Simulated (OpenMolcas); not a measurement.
# Run report: C4H14N2Si, excited-state calculation (part 1 of 4)

System: C4H14N2Si.
Method: CASSCF/ANO-XS-VDZ, DKH2 (OpenMolcas 26.06).

The geometry comes from this level: PBE0-D4/def2-TZVP.

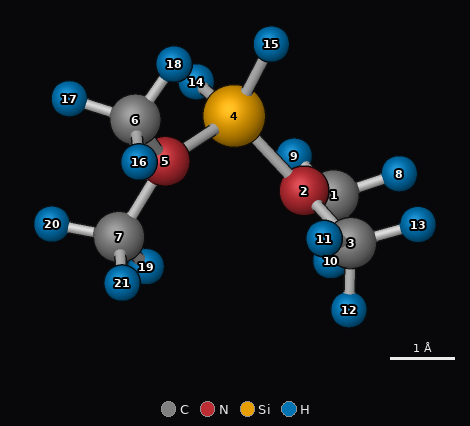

The structure as given in the input (ball-and-stick view, seen at a tilt; atoms are numbered from 1 in the order of the input). Bond lengths as drawn: C–H 1.09 to 1.10 Å, C–N 1.44 Å, H–Si 1.49 Å and N–Si 1.71 Å.

### Key numbers

```json
{"quantity": "outcome", "value": "converged"}
{"quantity": "total energy", "value": "−557.986687 hartree"}
{"quantity": "CASSCF energy", "value": "−557.986687 hartree"}
{"quantity": "basis functions", "value": "95"}
{"quantity": "lowest singlet excitation", "value": "7.55 eV"}
{"quantity": "hardware", "value": "1 thread of AMD EPYC (Zen 3), 128 GiB of memory available, shared host"}
{"quantity": "wall time", "value": "8.7 s"}
{"quantity": "peak memory", "value": "0.081 GiB"}
```

### Input file
```
* C4H14N2Si CASSCF
&GATEWAY
XBAS
C.ANO-XS-VDZ
N.ANO-XS-VDZ
Si.ANO-XS-VDZ
H.ANO-XS-VDZ
End of Basis
ZMAT
C1
N2 1 1.439207
C3 2 1.440991 1 113.93291
Si4 2 1.713665 1 123.61416 3 167.59028
N5 4 1.713669 2 109.5048 1 141.39977
C6 5 1.439211 4 123.61525 2 141.39212
C7 5 1.440988 6 113.93327 4 -167.59315
H8 1 1.099816 2 112.28643 3 -61.39454
H9 1 1.091567 8 107.85189 2 121.81886
H10 1 1.098551 9 107.95402 8 -115.63704
H11 3 1.092023 2 110.2525 1 -177.87458
H12 3 1.098305 11 107.66978 2 -121.19814
H13 3 1.099785 11 108.15527 12 -115.80794
H14 4 1.493826 2 103.37868 1 16.91437
H15 4 1.493823 14 108.62504 9 115.17236
H16 6 1.098557 5 110.90864 7 58.64057
H17 6 1.099811 16 107.29481 5 122.96536
H18 6 1.09156 16 107.95503 17 116.00313
H19 7 1.092019 5 110.25254 6 -177.87706
H20 7 1.099789 19 108.15497 5 122.99345
H21 7 1.098312 19 107.66932 20 115.80842
End of ZMAT
RICD
Finite
&SEWARD
Relativistic=R02E00
&RASSCF
FileOrb=$CurrDir/step2.RasOrb
Spin=1
Nactel=4 0 0
Inactive=31
Ras2=5
CIRoot=6 6 1
OrbListing=Nothing
&RASSI
NrOfJobIphs=1 all
```

Command:
```bash
export MOLCAS_MEM=1860
pymolcas step6.inp > step6.log
```

### What the program printed
```
--- Start Module: gateway ---

                                              &GATEWAY

                       available to each process: 1.9 GB of memory, 1 thread

++    Symmetry information:
      ---------------------

                    Character Table for C1

                             E
                    a        1  x, y, xy, Rz, z, xz, Ry, yz, Rx, I
--

++    Basis set information:
      ----------------------

      Basis set label: C.ANO-XS...3S2P.

      Electronic valence basis set:
      ------------------
      Associated Effective Charge   6.000000 au
      Associated Actual Charge      6.000000 au
      Nuclear Model: Finite nucleus - Gaussian distribution
        Gaussian exponent, Xi/bohr**(-2):  6.80775E+08

      Shell  nPrim  nBasis  Cartesian Spherical Contaminant
         s       8       3        X
         p       4       2        X

      Basis set label: N.ANO-XS...3S2P.

      Electronic valence basis set:
      ------------------
      Associated Effective Charge   7.000000 au
      Associated Actual Charge      7.000000 au
      Nuclear Model: Finite nucleus - Gaussian distribution
        Gaussian exponent, Xi/bohr**(-2):  6.28656E+08

      Shell  nPrim  nBasis  Cartesian Spherical Contaminant
         s       8       3        X
         p       4       2        X

      Basis set label: C.ANO-XS...3S2P.

      Electronic valence basis set:
      ------------------
      Associated Effective Charge   6.000000 au
      Associated Actual Charge      6.000000 au
      Nuclear Model: Finite nucleus - Gaussian distribution
        Gaussian exponent, Xi/bohr**(-2):  6.80775E+08

      Shell  nPrim  nBasis  Cartesian Spherical Contaminant
         s       8       3        X
         p       4       2        X

      Basis set label: SI.ANO-XS...4S3P.

      Electronic valence basis set:
      ------------------
      Associated Effective Charge  14.000000 au
      Associated Actual Charge     14.000000 au
      Nuclear Model: Finite nucleus - Gaussian distribution
        Gaussian exponent, Xi/bohr**(-2):  4.34677E+08

      Shell  nPrim  nBasis  Cartesian Spherical Contaminant
         s      11       4        X
         p       7       3        X

      Basis set label: N.ANO-XS...3S2P.

      Electronic valence basis set:
      ------------------
      Associated Effective Charge   7.000000 au
      Associated Actual Charge      7.000000 au
      Nuclear Model: Finite nucleus - Gaussian distribution
        Gaussian exponent, Xi/bohr**(-2):  6.28656E+08

      Shell  nPrim  nBasis  Cartesian Spherical Contaminant
         s       8       3        X
         p       4       2        X

      Basis set label: C.ANO-XS...3S2P.

      Electronic valence basis set:
      ------------------
      Associated Effective Charge   6.000000 au
      Associated Actual Charge      6.000000 au
      Nuclear Model: Finite nucleus - Gaussian distribution
        Gaussian exponent, Xi/bohr**(-2):  6.80775E+08

      Shell  nPrim  nBasis  Cartesian Spherical Contaminant
         s       8       3        X
         p       4       2        X

      Basis set label: H.ANO-XS...2S.

      Electronic valence basis set:
      ------------------
      Associated Effective Charge   1.000000 au
      Associated Actual Charge      1.000000 au
      Nuclear Model: Finite nucleus - Gaussian distribution
        Gaussian exponent, Xi/bohr**(-2):  2.12482E+09

      Shell  nPrim  nBasis  Cartesian Spherical Contaminant
         s       4       2        X
--

++    Molecular structure info:
      -------------------------

                    ************************************************
                    **** Cartesian Coordinates / bohr, angstrom ****
                    ************************************************

     Center  Label                x              y              z                     x              y              z
        1      C1               0.000000       0.000000       0.000000              0.000000       0.000000       0.000000
        2      N2               0.000000       0.000000       2.719707              0.000000       0.000000       1.439207
        3      C3               2.488951       0.000000       3.824369              1.317096       0.000000       2.023769
        4      SI4             -2.633844       0.579557       4.512453             -1.393770       0.306688       2.387887
        5      N5              -2.632703      -1.370673       7.097722             -1.393166      -0.725329       3.755953
        6      C6              -3.445449      -0.590056       9.572985             -1.823253      -0.312244       5.065805
        7      C7              -2.317742      -4.062814       6.836381             -1.226496      -2.149949       3.617657
        8      H8               0.920732       1.688359      -0.788188              0.487230       0.893441      -0.417091
        9      H9              -1.932831      -0.059584      -0.718056             -1.022810      -0.031531      -0.379979
       10      H10              1.009229      -1.655949      -0.740879              0.534061      -0.876291      -0.392056
       11      H11              2.357025      -0.071802       5.882520              1.247284      -0.037996       3.112896
       12      H12              3.576847      -1.655348       3.204701              1.892786      -0.875972       1.695855
       13      H13              3.578501       1.691541       3.303917              1.893661       0.895125       1.748358
       14      H14             -4.757404       0.228696       2.685905             -2.517510       0.121021       1.421320
       15      H15             -2.832093       3.159596       5.640705             -1.498679       1.671986       2.984932
       16      H16             -2.092714      -1.201689      11.024078             -1.107416      -0.635906       5.833691
       17      H17             -5.297739      -1.383963      10.081156             -2.803443      -0.732362       5.334718
       18      H18             -3.591450       1.465428       9.665759             -1.900514       0.775471       5.114899
       19      H19             -1.633452      -4.521635       4.944359             -0.864386      -2.392746       2.616442
       20      H20             -4.094112      -5.094882       7.150504             -2.166511      -2.696096       3.783884
       21      H21             -0.929789      -4.784380       8.200443             -0.492023      -2.531785       4.339488

                    *************************************************
                    **** InterNuclear Distances / bohr, angstrom ****
                    *************************************************

     Atom centers         bohr        angstrom
    9 H9        1 C1      2.062749        1.091560
   18 H18       6 C6
   11 H11       3 C3      2.063617        1.092019
   19 H19       7 C7
   12 H12       3 C3      2.075496        1.098305
   21 H21       7 C7
   10 H10       1 C1      2.075961        1.098551
   16 H16       6 C6
   13 H13       3 C3      2.078292        1.099785
   20 H20       7 C7
    8 H8        1 C1      2.078342        1.099811
   17 H17       6 C6
    2 N2        1 C1      2.719707        1.439207
    6 C6        5 N5
    3 C3        2 N2      2.723073        1.440988
    7 C7        5 N5
   14 H14       4 SI4     2.822916        1.493823
   15 H15       4 SI4
    4 SI4       2 N2      3.238358        1.713665
    5 N5        4 SI4
   12 H12      11 H11     3.341596        1.768296
   21 H21      19 H19
   10 H10       8 H8      3.345813        1.770528
   17 H17      16 H16
    9 H9        8 H8      3.347089        1.771203
   18 H18      17 H17
   10 H10       9 H9      3.347330        1.771331
   18 H18      16 H16     3.347350        1.771341
   13 H13      12 H12     3.348360        1.771876
   21 H21      20 H20     3.348392        1.771893
   13 H13      11 H11     3.354182        1.774956
   20 H20      19 H19
   18 H18       5 N5      3.944297        2.087232
    9 H9        2 N2      3.944312        2.087240
   11 H11       2 N2      3.945128        2.087672
   19 H19       5 N5
   10 H10       2 N2      3.966909        2.099198
   16 H16       5 N5
   12 H12       2 N2      3.971049        2.101389
   21 H21       5 N5
   17 H17       5 N5      4.000434        2.116939
    8 H8        2 N2      4.000454        2.116949
   13 H13       2 N2      4.001030        2.117254
   20 H20       5 N5
   18 H18      15 H15     4.432594        2.345628
   14 H14       9 H9      4.432637        2.345650
    3 C3        1 C1      4.562968        2.414619
    7 C7        6 C6
   15 H15      14 H14     4.585612        2.426601
   12 H12      10 H10     4.707469        2.491085
   21 H21      16 H16     4.707546        2.491126
   15 H15       5 N5      4.762981        2.520461
   14 H14       2 N2      4.763018        2.520480
   20 H20      17 H17     4.879381        2.582057
   13 H13       8 H8      4.879453        2.582095
   10 H10       3 C3      5.076735        2.686492
   16 H16       7 C7      5.076759        2.686505
   12 H12       1 C1      5.079775        2.688101
   21 H21       6 C6      5.079840        2.688136
   15 H15       2 N2      5.151313        2.725957
   14 H14       5 N5      5.151355        2.725980
   20 H20       6 C6      5.155836        2.728351
   13 H13       1 C1      5.155855        2.728361
   17 H17       7 C7      5.156083        2.728481
    8 H8        3 C3      5.156117        2.728500
    7 C7        4 SI4     5.201170        2.752341
    4 SI4       3 C3      5.201190        2.752351
   19 H19       4 SI4     5.216271        2.760332
   11 H11       4 SI4     5.216333        2.760364
    4 SI4       1 C1      5.256925        2.781845
    6 C6        4 SI4     5.256964        2.781866
    5 N5        2 N2      5.289317        2.798986
   11 H11       5 N5      5.297279        2.803199
   19 H19       2 N2      5.297398        2.803262
    9 H9        4 SI4     5.315839        2.813021
   18 H18       4 SI4     5.315857        2.813030
   15 H15       6 C6      5.467991        2.893536
   14 H14       1 C1      5.468023        2.893553
--

            Nuclear Potential Energy            414.58096882 au

--- Stop Module: gateway /rc=_RC_ALL_IS_WELL_ ---

--- Start Module: seward ---

                                              &SEWARD

                       available to each process: 1.9 GB of memory, 1 thread

               SEWARD will generate:
                  Multipole Moment integrals up to order  2
                  Kinetic Energy integrals
                  Nuclear Attraction integrals (finite nuclei - Gaussian type)
                  One-Electron Hamiltonian integrals
                  Velocity integrals
                  Relativistic Douglas-Kroll-Hess integrals:
                    - Parametrization         : EXP
                    - DKH order of Hamiltonian: 2
                    - DKH order of Properties : 0
                         - multipole moment operators
                         - electric potential operators
                         - contact operators
                  Orbital angular momentum around ( -1.4030  -0.6021   4.8826 )
                  Velocity quadrupole around ( -1.4030  -0.6021   4.8826 )
                  RI decomposed two-electron repulsion integrals stored Cholesky style
                   - acCD auxiliary basis
                   - CD Threshold:   1.00E-04

                   Integrals are discarded if absolute value <: 1.00E-14
                   Integral cutoff threshold is set to       <: 1.00E-16

            Nuclear Potential Energy            414.58096882 au

      Basis set specifications :
      Symmetry species         a
      Basis functions           95

--- Stop Module: seward /rc=_RC_ALL_IS_WELL_ ---
--- Module seward spent 1 second ---

--- Start Module: rasscf ---

                                              &RASSCF

                       available to each process: 1.9 GB of memory, 1 thread

      Header of the ONEINT file:
      --------------------------

      OrdInt status: non-squared

      Cartesian coordinates in angstrom:
      -----------------------------------------------------
      No.  Label        X            Y            Z
      -----------------------------------------------------
       1   C1         0.00000000   0.00000000   0.00000000
       2   N2         0.00000000   0.00000000   1.43920700
       3   C3         1.31709617   0.00000000   2.02376900
       4   SI4       -1.39377025   0.30668815   2.38788745
       5   N5        -1.39316625  -0.72532885   3.75595251
       6   C6        -1.82325311  -0.31224403   5.06580537
       7   C7        -1.22649604  -2.14994874   3.61765704
       8   H8         0.48723035   0.89344108  -0.41709094
       9   H9        -1.02281010  -0.03153069  -0.37997872
      10   H10        0.53406098  -0.87629057  -0.39205613
      11   H11        1.24728393  -0.03799607   3.11289561
      12   H12        1.89278578  -0.87597239   1.69585481
      13   H13        1.89366096   0.89512492   1.74835754
      14   H14       -2.51750979   0.12102060   1.42131975
      15   H15       -1.49867907   1.67198618   2.98493233
      16   H16       -1.10741649  -0.63590619   5.83369092
      17   H17       -2.80344261  -0.73236171   5.33471785
      18   H18       -1.90051363   0.77547093   5.11489914
      19   H19       -0.86438578  -2.39274616   2.61644225
      20   H20       -2.16651098  -2.69609568   3.78388361
      21   H21       -0.49202291  -2.53178484   4.33948781
      -----------------------------------------------------
      Nuclear repulsion energy =  414.58096882

++    Wave function specifications:
      -----------------------------

      Number of closed shell electrons          62
      Number of electrons in active shells       4
      Max number of holes in RAS1 space          0
      Max nr of electrons in RAS3 space          0
      Number of inactive orbitals               31
      Number of active orbitals                  5
      Number of secondary orbitals              59
      Spin quantum number                      0.0
      State symmetry                             1
--

++    Orbital specifications:
      -----------------------

      Symmetry species                           1
                                                 a
      Frozen orbitals                            0
      Inactive orbitals                         31
      Active orbitals                            5
      RAS1 orbitals                              0
      RAS2 orbitals                              5
      RAS3 orbitals                              0
      Secondary orbitals                        59
      Deleted orbitals                           0
      Number of basis functions                 95
--

++    CI expansion specifications:
      ----------------------------

      Number of CSFs                            50
      Number of spin combinations               55
      Number of determinants                   100
      Number of root(s) required                 6
      Root chosen for geometry opt.              6
      CI roots used                              1     2     3     4     5     6
      weights                                0.167 0.167 0.167 0.167 0.167 0.167
      highest root included in the CI            6
      max. size of the explicit Hamiltonian     50
--

++    Optimization specifications:
      ----------------------------

      RASSCF algorithm: LK RI/DF
      Maximum number of macro iterations       200
      Maximum number of SX iterations          100
      Threshold for RASSCF energy            1.000E-08
      Threshold for max MO rotation          1.000E-01
      Threshold for max BLB element          1.000E-04
      Level shift parameter                  5.000E-01
      Make Quasi-Newton update
--

      The MO-coefficients are taken from the file:
      step2.RasOrb
      Title: RASSCF average (pseudo-natural) orbitals

      Total molecular charge    0.00

      ************************************************************************************************************************
      *                                            Wave function control section                                             *
      ************************************************************************************************************************

                                         RASSCF iterations: Energy and convergence statistics
                                         ----------------------------------------------------

          iter iter root      energy       change     param      element    value   shift minimum  type update hh:mm:ss
 Nr of preliminary CI iterations:   1
        1   1    3    0  -557.73131669    0.00E+00  -5.68E-05   21  33 1 -9.83E-06   0.38   0.00    SX    NO    0:00:00
        2   1    3    0  -557.73131669   -4.54E-09  -5.20E-05   21  33 1 -5.89E-06   0.38   0.00    SX    NO    0:00:00
        3   1    3    0  -557.73131669   -2.53E-09  -4.79E-05   36  39 1  4.26E-06   0.38   0.00    SX    NO    0:00:00
        4   1    3    0  -557.73131670   -1.81E-09  -4.42E-05   36  39 1  3.93E-06   0.38   0.00    SX    NO    0:00:00
      Convergence after  4 iterations
        5   1    3    0  -557.73131670   -1.38E-09  -4.42E-05   36  39 1  3.63E-06   0.38   0.00    SX    NO    0:00:00

      ************************************************************************************************************************
                                                      Wave function printout:
                       occupation of active orbitals, and spin coupling of open shells (u,d: Spin up or down)
      ************************************************************************************************************************
```
